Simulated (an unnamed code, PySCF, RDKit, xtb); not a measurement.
**Isomers of C2H6MgO2, a sample narrowed down**

Which of a sample of isomers of C2H6MgO2 is the most stable in the gas at 298.15 K, and what are its properties? The sample is small against all isomers, and the most stable one of this formula need not be in it. One structure proposed beforehand is put among the starts (marked given), to see whether the search confirms or beats it.

Plan: many cheap relaxations first (GFN2-xTB), then density-functional screening, relaxation at PBE0-D4/def2-SVP, vibrations and a final energy. The numbers are computed, not measured.

1 further run of the same task is left out (set aside as unsound or not needed).

## Step 1: Possible bonding patterns

Isomers were drawn by moving bonds and hydrogen atoms under normal valences; this is a sample, not all of them. O–O, O–halogen and N–halogen bonds and N–N–N chains are not drawn. That gives 1 candidate.

```
label        SMILES     spin
 c547  C[O][Mg][O]C  singlet
```

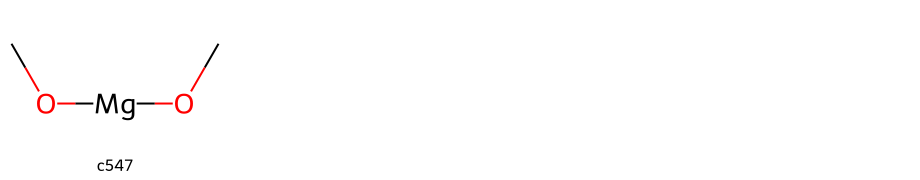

Structural formulas of the candidates.

Candidates are built by distance geometry, with a force field where one applies, in up to four conformers (letters a to d). 4 more come from a given structure, shaken or with two atoms exchanged.

## Step 2: Cheap relaxation of all starts

All 6 starts are relaxed the same way. One of them, c602 (given structure shaken), in full:

File start.xyz:

```xyz
11
c602
C     -0.531617    -0.927145     2.368715
C      0.350903     0.628859    -2.330834
Mg     1.106886    -0.243142    -0.331412
O     -0.100733    -1.414890     1.746562
O      1.144312    -0.476642    -2.101824
H     -0.490926    -0.835264     3.666027
H     -0.039405     0.008509     2.260030
H     -1.496608    -0.417852     1.336035
H     -0.699221     0.713095    -2.162098
H      0.135569     1.458246    -3.183781
H      0.761976     2.061618    -1.867398
```

On the command line:

```console
$ xtb start.xyz --gfn 2 --opt
```

Standard output (excerpt; [...] marks lines left out):

```text
* xtb version 6.7.1
[...]
          :  # basis functions                  32          :
[...]
          :  # electrons                        28          :
[...]
          :  Hamiltonian                  GFN2-xTB          :
[...]
          :  net charge                          0          :
          :  unpaired electrons                  0          :
[...]
   *** convergence criteria satisfied after 26 iterations ***
[...]
   *** GEOMETRY OPTIMIZATION CONVERGED AFTER 39 ITERATIONS ***
[...]
   *** convergence criteria satisfied after 3 iterations ***
[...]
         ::                     SUMMARY                     ::
         :::::::::::::::::::::::::::::::::::::::::::::::::::::
         :: total energy             -16.023352990763 Eh    ::
         :: gradient norm              0.000391308376 Eh/a0 ::
         :: HOMO-LUMO gap              1.947982740380 eV    ::
         ::.................................................::
         :: SCC energy               -16.150653618828 Eh    ::
         :: -> isotropic ES            0.128384345826 Eh    ::
         :: -> anisotropic ES          0.007358498841 Eh    ::
         :: -> anisotropic XC          0.000667966001 Eh    ::
         :: -> dispersion             -0.004666867989 Eh    ::
         :: repulsion energy           0.127300628065 Eh    ::
         :: add. restraining           0.000000000000 Eh    ::
         :: total charge               0.000000000000 e     ::
         :::::::::::::::::::::::::::::::::::::::::::::::::::::
[...]
        14        2.0000           -0.3947728             -10.7423 (HOMO)
        15                         -0.3231857              -8.7943 (LUMO)
[...]
          | TOTAL ENERGY              -16.023352990763 Eh   |
          | GRADIENT NORM               0.000391308376 Eh/α |
          | HOMO-LUMO GAP               1.947982740380 eV   |
           -------------------------------------------------
[...]
```

## Step 3: Distinct minima at GFN2-xTB

6 of the 6 relaxations converged; 2 ended on a minimum already found. 4 distinct structures remain:

```
label    start               SMILES after     spin  energy (kcal/mol)
 c841  altered  [CH3][O][CH]1[O][MgH2]1 ‡  singlet                0.0
c547b    drawn               C[O][Mg][O]C  singlet                0.1
 c742  altered               C[O][Mg][O]C  triplet               48.9
 c919  altered               C[O][Mg][O]C  triplet               52.5
```

‡ marks the bonded skeleton alone, with all bonds drawn single: no Lewis structure was assigned that passes a check against the bond lengths.

GFN2-xTB has no spin polarisation, so it can't rank spin states and is rough for open shells.

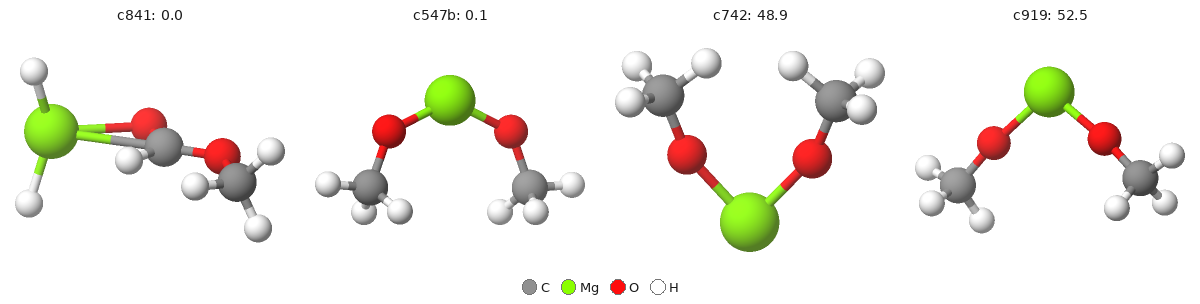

The 4 lowest minima that did not fall apart, with their GFN2-xTB energies in kcal/mol.

## Step 4: Single points on the low minima

A choice of the minima (the low ones first, few conformers of a pattern, up to a cap) and the lowest that fell apart get a single point at r2SCAN-D4/def2-SVP on the tight-binding geometry, and one at HF/STO-3G for comparison. The lowest singlets are also tried as triplets at the same geometry (label ending in t). The first, c547b:

File input.yaml:

```yaml
crystal:
  periodic: [false, false, false]
  atoms:
    - {symbol: C, position_ang: [-2.616870, 1.580474, 0.099821]}
    - {symbol: C, position_ang: [1.347852, 0.513285, 0.737442]}
    - {symbol: Mg, position_ang: [-0.059562, 2.301070, -1.048972]}
    - {symbol: O, position_ang: [-1.776552, 2.252978, -0.769020]}
    - {symbol: O, position_ang: [1.248424, 1.448748, -0.277764]}
    - {symbol: H, position_ang: [-2.566878, 0.491796, -0.035845]}
    - {symbol: H, position_ang: [-3.641950, 1.907393, -0.119530]}
    - {symbol: H, position_ang: [-2.398793, 1.814926, 1.150638]}
    - {symbol: H, position_ang: [0.811772, -0.414980, 0.498950]}
    - {symbol: H, position_ang: [2.413135, 0.274344, 0.855093]}
    - {symbol: H, position_ang: [0.973959, 0.900403, 1.694815]}
basis:
  gaussian:
    orbitals: def2-SVP
hamiltonian:
  xc: r2scan
  dispersion: d4
scf:
  lower_state_search: off
output:
  orbitals: {seedname: orbitals}
```

On the command line:

```console
$ dft run input.yaml --threads 2 --pin off --max-ram 5220MiB --events-out events.jsonl --progress --plain --runs-dir runs
```

Standard output (excerpt; [...] marks lines left out):

```text
Warning: RAYON_NUM_THREADS=2 ignored (pool sized by the plan → 2); use --threads N
Functional definition: r2SCAN
  name "r2SCAN"
[...]
1129 factors; their error is unknown
[...]
mean field -11700.18566524 eV, -429.9738925269 hartree, gradient 7.4e-6 eV, S^2 0.000000; 0 other end points of the search recorded, 0 dependent functions left out
reference -11700.18567952 eV, -429.9738930517 hartree; 23, 23 occupied and 81, 81 virtual orbitals, 1129 factors
Total energy: -11700.23004219 eV, -429.9755233497 hartree
Checks for a lower state left out: stability, starts, cluster_reference, orbital_swaps, neighbouring_geometries, increment
```

Wall time 6.6 s (2 threads of Intel Xeon Platinum 8375C at 2.90GHz (Ice Lake), shared host); peak memory 0.14 GiB.

Relative energies in kcal/mol, each column from its lowest structure that stays in one piece:

```
label                     SMILES     spin  GFN2-xTB  HF/STO-3G  r2SCAN-D4/def2-SVP
c547b               C[O][Mg][O]C  singlet       0.1        0.0                 0.0
 c742               C[O][Mg][O]C  triplet      48.9       90.1                42.2
 c841  [CH3][O][CH]1[O][MgH2]1 ‡  singlet       0.0       69.9                44.1
 c919               C[O][Mg][O]C  triplet      52.5       94.8                47.3
c841t  [CH3][O][CH]1[O][MgH2]1 ‡  triplet         –          –               145.9
```

‡ marks the bonded skeleton alone, with all bonds drawn single: no Lewis structure was assigned that passes a check against the bond lengths.

## Step 5: Third filter: density-functional geometries

3 candidates are relaxed at PBE0-D4/def2-SVP (chosen among the lowest in one piece, with other spins of them). The first, c547b:

Changes to input.yaml since step 4:

```diff
@@ -18,7 +18,7 @@
 hamiltonian:
-  xc: r2scan
+  xc: pbe0
   dispersion: d4
 scf:
-  lower_state_search: off
-output:
-  orbitals: {seedname: orbitals}
+  lower_state_search: "off"
+relax:
+  f_tol: 0.003
```

On the command line:

```console
$ dft run input.yaml --threads 2 --pin off --max-ram 5220MiB --events-out events.jsonl --progress --plain --runs-dir runs
```

Standard output (excerpt; [...] marks lines left out):

```text
Warning: RAYON_NUM_THREADS=2 ignored (pool sized by the plan → 2); use --threads N
[...]
Functional definition: PBE0
  name "PBE0"
[...]
1092 factors; integrals over basis functions are off by at most 3.4e-4 eV
[...]
mean field -11694.43921987 eV, -429.7627145545 hartree, gradient 3.7e-6 eV, S^2 0.000000; 0 other end points of the search recorded, 0 dependent functions left out
[...]
Atom 7 at    -4.030827     2.438179     0.674957 Å, force    -0.000427     0.000856    -0.000812 eV/Å
Atom 8 at     2.598471    -0.703002     0.581040 Å, force     0.000395     0.000308     0.001412 eV/Å
Atom 9 at     3.118238     0.912431     0.050266 Å, force     0.000078    -0.000061    -0.000145 eV/Å
Atom 10 at     2.762063     0.612662     1.766276 Å, force     0.000375    -0.001679    -0.000165 eV/Å
Dipole moment:     0.000024     0.000054    -0.000067 e Å
Checks for a lower state left out: stability, starts, cluster_reference, orbital_swaps, neighbouring_geometries, increment
```

It took 43 s on 2 threads of Intel Xeon Platinum 8375C at 2.90GHz (Ice Lake), shared host; peak memory 0.2 GiB.

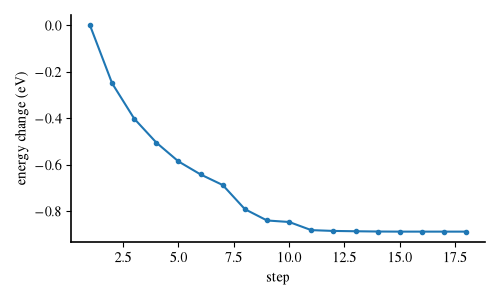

Energy along the run, all evaluated steps.

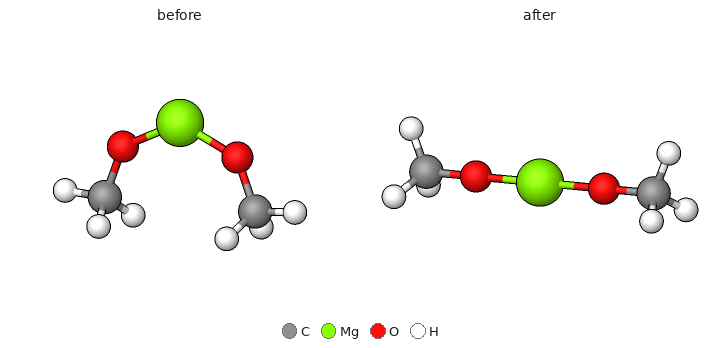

Before and after, at one scale.

After the run. Bond lengths: C1–O4 1.371 Å, Mg3–O4 1.768 Å, C2–O5 1.371 Å, Mg3–O5 1.768 Å, C1–H6 1.109 Å, C1–H7 1.109 Å, C1–H8 1.109 Å, C2–H9 1.109 Å, C2–H10 1.109 Å, C2–H11 1.109 Å. Some angles: C1–O4–Mg3 180.0°, O4–Mg3–O5 180.0°, C2–O5–Mg3 180.0°, O4–C1–H6 112.2°, O4–C1–H7 112.2°, O4–C1–H8 112.2°, O5–C2–H9 112.2°, O5–C2–H10 112.2°, O5–C2–H11 112.2°, H6–C1–H7 106.6°.

## Step 6: The relaxed candidates

```
label     spin  r2SCAN-D4/def2-SVP (kcal/mol)  PBE0-D4/def2-SVP, relaxed (kcal/mol)  time                                   note
c547b  singlet                            0.0                                   0.0  43 s                                       
 c841  singlet                           44.1                                  51.4  63 s  rearranged to [CH3][O][CH][O][MgH2] ‡
 c742  triplet                           42.2                                  67.3  40 s
```

‡ marks the bonded skeleton alone, with all bonds drawn single: no Lewis structure was assigned that passes a check against the bond lengths.

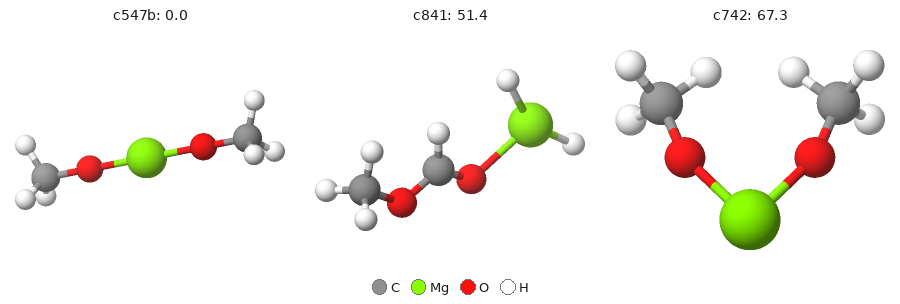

The relaxed structures, with energies at PBE0-D4/def2-SVP in kcal/mol.

## Step 7: Are they minima? Harmonic frequencies

The lowest few in one piece go on as finalists. Harmonic vibrations at PBE0-D4/def2-SVP test each finalist and give the zero-point energy and the thermal terms. The first, c547b:

File input.yaml:

```yaml
crystal:
  periodic: [false, false, false]
  atoms:
    - {symbol: C, position_ang: [-3.565115, 1.994935, -0.228644]}
    - {symbol: C, position_ang: [2.425982, 0.381615, 0.735005]}
    - {symbol: Mg, position_ang: [-0.569753, 1.187864, 0.253650]}
    - {symbol: O, position_ang: [-2.256857, 1.642173, -0.017727]}
    - {symbol: O, position_ang: [1.117382, 0.733626, 0.524951]}
    - {symbol: H, position_ang: [-4.192709, 1.126407, -0.514366]}
    - {symbol: H, position_ang: [-3.672338, 2.743547, -1.039781]}
    - {symbol: H, position_ang: [-4.030827, 2.438179, 0.674957]}
    - {symbol: H, position_ang: [2.598471, -0.703002, 0.581040]}
    - {symbol: H, position_ang: [3.118238, 0.912431, 0.050266]}
    - {symbol: H, position_ang: [2.762063, 0.612662, 1.766276]}
basis:
  gaussian: {orbitals: def2-SVP}
scf: {lower_state_search: "off"}
phonons: {}
hamiltonian: {xc: {name: PBE0}, dispersion: d4}
```

On the command line:

```console
$ dft run input.yaml --threads 2 --pin off --max-ram 5220MiB --events-out events.jsonl --progress --plain --runs-dir runs
```

Standard output (excerpt; [...] marks lines left out):

```text
Warning: RAYON_NUM_THREADS=2 ignored (pool sized by the plan → 2); use --threads N
Functional definition: PBE0
  name "PBE0"
[...]
1093 factors; integrals over basis functions are off by at most 3.6e-4 eV
[...]
mean field -11695.34548971 eV, -429.7960193569 hartree, gradient 1.7e-6 eV, S^2 0.000000; 0 other end points of the search recorded, 0 dependent functions left out
[...]
Atom 10 at     2.762063     0.612662     1.766276 Å, force     0.000370    -0.001675    -0.000167 eV/Å
Dipole moment:     0.000024     0.000055    -0.000067 e Å
Vibrations: 10.42 62.07 62.14 99.52 99.57 176.76 176.77 426.42 762.38 1188.76 1188.81 1189.72 1189.78 1308.87 1317.69 1474.68 1474.69 1474.88 1474.90 1482.08 1484.53 2967.05 2969.96 3036.89 3036.93 3037.06 3037.12 cm⁻¹, zero-point energy 2.244762 eV
Checks for a lower state left out: stability, starts, cluster_reference, orbital_swaps, neighbouring_geometries, increment
```

Run time: 2 min. Hardware: 2 threads of Intel Xeon Platinum 8375C at 2.90GHz (Ice Lake), shared host; peak memory 0.19 GiB.

## Step 8: c742 is a saddle point: moving off it

The lowest mode of c742 is imaginary, 45i cm⁻¹. The structure is pushed 0.25 Å along it and relaxed again.

File input.yaml:

```yaml
crystal:
  periodic: [false, false, false]
  atoms:
    - {symbol: C, position_ang: [-0.191989, -0.610320, 1.684658]}
    - {symbol: C, position_ang: [-0.071794, 0.904265, -1.352767]}
    - {symbol: Mg, position_ang: [1.501509, -1.832584, -0.757590]}
    - {symbol: O, position_ang: [0.420871, -1.441479, 0.782122]}
    - {symbol: O, position_ang: [0.838994, -0.124550, -1.314544]}
    - {symbol: H, position_ang: [-1.092259, -1.105345, 2.154611]}
    - {symbol: H, position_ang: [0.495147, -0.218509, 2.477349]}
    - {symbol: H, position_ang: [-0.619553, 0.275754, 1.151880]}
    - {symbol: H, position_ang: [-0.514967, 1.066587, -0.339430]}
    - {symbol: H, position_ang: [-0.931714, 0.738343, -2.056333]}
    - {symbol: H, position_ang: [0.421165, 1.885038, -1.598527]}
basis:
  gaussian: {orbitals: def2-SVP}
magnetization: {spin_polarized: true, initial_magnetization: 2}
hamiltonian: {xc: pbe0, dispersion: d4}
relax: {f_tol: 0.003}
```

On the command line:

```console
$ dft run input.yaml --threads 2 --pin off --max-ram 5220MiB --events-out events.jsonl --progress --plain --runs-dir runs
```

Standard output (excerpt; [...] marks lines left out):

```text
Warning: RAYON_NUM_THREADS=2 ignored (pool sized by the plan → 2); use --threads N
[...]
Functional definition: PBE0
  name "PBE0"
[...]
1096 factors; integrals over basis functions are off by at most 3.2e-4 eV
[...]
mean field -11692.34955230 eV, -429.6859206877 hartree, gradient 4.2e-5 eV, S^2 2.007943; 4 other end points of the search recorded, 0 dependent functions left out
[...]
Atom 6 at     0.576215    -0.281250     2.353758 Å, force    -0.000441    -0.000599    -0.000044 eV/Å
Atom 7 at    -0.705883     0.285219     1.235030 Å, force    -0.000373    -0.000152    -0.000086 eV/Å
Atom 8 at    -0.522790     1.180505    -0.360686 Å, force     0.000328     0.000289    -0.000050 eV/Å
Atom 9 at    -0.849937     0.585414    -2.020548 Å, force     0.000713     0.000355     0.000054 eV/Å
Atom 10 at     0.379047     1.867312    -1.705948 Å, force    -0.000091    -0.001066     0.000522 eV/Å
Dipole moment:    -0.273522     0.332035     0.154826 e Å
```

Run time: 77 s. Hardware: 2 threads of Intel Xeon Platinum 8375C at 2.90GHz (Ice Lake), shared host; peak memory 0.33 GiB.

The energy changes by -0.16 kcal/mol.

## Step 9: Thermal terms of the finalists

At 298.15 K and 1 atm, ideal gas, rigid rotor and harmonic oscillator:

```
label                   SMILES     spin  point group  lowest mode (cm⁻¹)  zero-point (kcal/mol)  G − E (kcal/mol)
c547b             C[O][Mg][O]C  singlet          D3h                  10                   51.8              30.6
 c841  [CH3][O][CH][O][MgH2] ‡  singlet           Cs                  79                   46.5              26.5
 c742             C[O][Mg][O]C  triplet           C2                  58                   50.6              29.2
```

Chiral structures get −RT ln 2 for their mirror image.

‡ marks the bonded skeleton alone, with all bonds drawn single: no Lewis structure was assigned that passes a check against the bond lengths.

## Step 10: The final energy

Each finalist gets a single point at CCSD(T)/def2-SVP + MP2/def2-TZVPP - MP2/def2-SVP.

c547b, CCSD(T)/def2-SVP:

File input.yaml:

```yaml
crystal:
  periodic: [false, false, false]
  atoms:
    - {symbol: C, position_ang: [-3.565115, 1.994935, -0.228644]}
    - {symbol: C, position_ang: [2.425982, 0.381615, 0.735005]}
    - {symbol: Mg, position_ang: [-0.569753, 1.187864, 0.253650]}
    - {symbol: O, position_ang: [-2.256857, 1.642173, -0.017727]}
    - {symbol: O, position_ang: [1.117382, 0.733626, 0.524951]}
    - {symbol: H, position_ang: [-4.192709, 1.126407, -0.514366]}
    - {symbol: H, position_ang: [-3.672338, 2.743547, -1.039781]}
    - {symbol: H, position_ang: [-4.030827, 2.438179, 0.674957]}
    - {symbol: H, position_ang: [2.598471, -0.703002, 0.581040]}
    - {symbol: H, position_ang: [3.118238, 0.912431, 0.050266]}
    - {symbol: H, position_ang: [2.762063, 0.612662, 1.766276]}
basis:
  gaussian: {orbitals: def2-SVP}
magnetization: {spin_polarized: false, initial_magnetization: 0}
correlation: {method: ccsd_t, frozen_orbitals: {Mg: 1, C: 1, H: 0, O: 1}}
```

On the command line:

```console
$ dft run input.yaml --threads 2 --pin off --max-ram 5220MiB --events-out events.jsonl --progress --plain --runs-dir runs
```

Standard output (excerpt; [...] marks lines left out):

```text
Warning: RAYON_NUM_THREADS=2 ignored (pool sized by the plan → 2); use --threads N
Functional definition: HF
  name "HF"
[...]
1020 factors; integrals over basis functions are off by at most 1.1e-3 eV
[...]
mean field -11656.82038764 eV, -428.3802479690 hartree, gradient 3.0e-6 eV, S^2 0.000000; 0 other end points of the search recorded, 0 dependent functions left out
5 core orbitals not correlated: weight in the atoms' cores, before any rotation towards them, 1.000 or more for the frozen orbitals, at most 0.000 for the correlated occupied ones
reference -11656.82038764 eV, -428.3802479690 hartree; 18, 18 occupied and 81, 81 virtual orbitals, 1020 factors
second order -18.85479260 eV of doubles, -0.00000000 eV of singles
cycle   1  -19.30214220 eV  change   -4.5e-1 eV  update   1.1e-1
[...]
cycle   9  -19.93147682 eV  change   -2.9e-6 eV  update   1.8e-5
perturbative correction -0.46630680 eV, -0.0171364589 hartree
Total energy: -11677.21817126 eV, -429.1298526911 hartree
```

Run time: 9.3 s. Hardware: 2 threads of Intel Xeon Platinum 8375C at 2.90GHz (Ice Lake), shared host; peak memory 0.55 GiB.

## Step 11: c547b at MP2/def2-TZVPP

Changes to input.yaml since step 10:

```diff
@@ -1 +1,4 @@
+basis:
+  gaussian:
+    orbitals: def2-TZVPP
 crystal:
@@ -14,5 +17,6 @@
     - {symbol: H, position_ang: [2.762063, 0.612662, 1.766276]}
-basis:
-  gaussian: {orbitals: def2-SVP}
-magnetization: {spin_polarized: false, initial_magnetization: 0}
-correlation: {method: ccsd_t, frozen_orbitals: {Mg: 1, C: 1, H: 0, O: 1}}
+magnetization:
+  spin_polarized: false
+correlation:
+  method: mp2
+  frozen_orbitals: {Mg: 1, C: 1, H: 0, O: 1}
```

On the command line:

```console
$ dft run input.yaml --threads 2 --pin off --max-ram 5220MiB --events-out events.jsonl --progress --plain --runs-dir runs
```

Standard output (excerpt; [...] marks lines left out):

```text
Warning: RAYON_NUM_THREADS=2 ignored (pool sized by the plan → 2); use --threads N
Functional definition: HF
  name "HF"
[...]
1520 factors; integrals over basis functions are off by at most 1.0e-3 eV
[...]
mean field -11665.96697092 eV, -428.7163787050 hartree, gradient 2.6e-6 eV, S^2 0.000000; 0 other end points of the search recorded, 0 dependent functions left out
5 core orbitals not correlated: weight in the atoms' cores, before any rotation towards them, 1.000 or more for the frozen orbitals, at most 0.000 for the correlated occupied ones
reference -11665.96697092 eV, -428.7163787050 hartree; 18, 18 occupied and 217, 217 virtual orbitals, 1520 factors
second order -27.97964711 eV of doubles, -0.00000000 eV of singles
Total energy: -11693.94661803 eV, -429.7446117710 hartree
```

Run time: 3.6 s. Hardware: 2 threads of Intel Xeon Platinum 8375C at 2.90GHz (Ice Lake), shared host; peak memory 0.5 GiB.

(Part 1 of 2 ends here.)
